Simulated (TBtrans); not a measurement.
# Eigenchannels: Pb chain with one Pt atom in line

The transmission of a Pb chain with one Pt atom in line is taken apart here into eigenchannels, independent ways through the junction (PBE in SIESTA and TBtrans, DZP basis). They are numbered by size at each energy, so that one number can stand for different waves at different energies. The atoms stand where they were built, without relaxation. Spin–orbit coupling is left out, which changes the bands of Pb strongly. Both spins are treated alike.

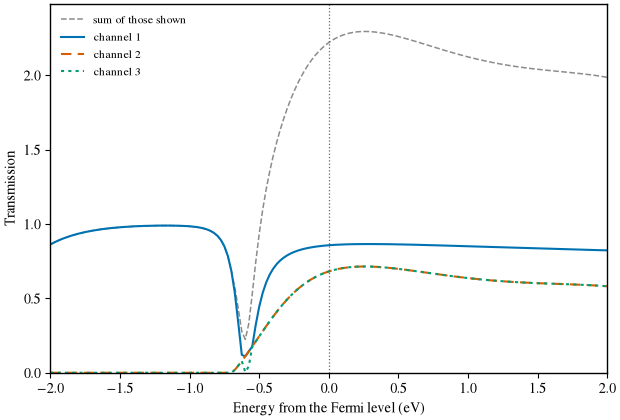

At the Fermi level channel 1, channel 2 and channel 3 pass 0.86, 0.68 and 0.68 of an electron wave for each spin. In this window channel 2 passes more than a tenth only from −0.60 eV on. The leads are straight, evenly spaced chains, which a free chain of such atoms needn't be.

Unless a measurement is named, the values are calculated.

Cost of the run (TBtrans, transmission, PBE, PtPb10, 11 atoms, k-mesh 1×1×2, basis DZP, transverse mesh 1×1): 2.2 s of wall time on 2 MPI ranks of Arm Neoverse V2, shared host. The earlier runs whose files it reads are not counted.
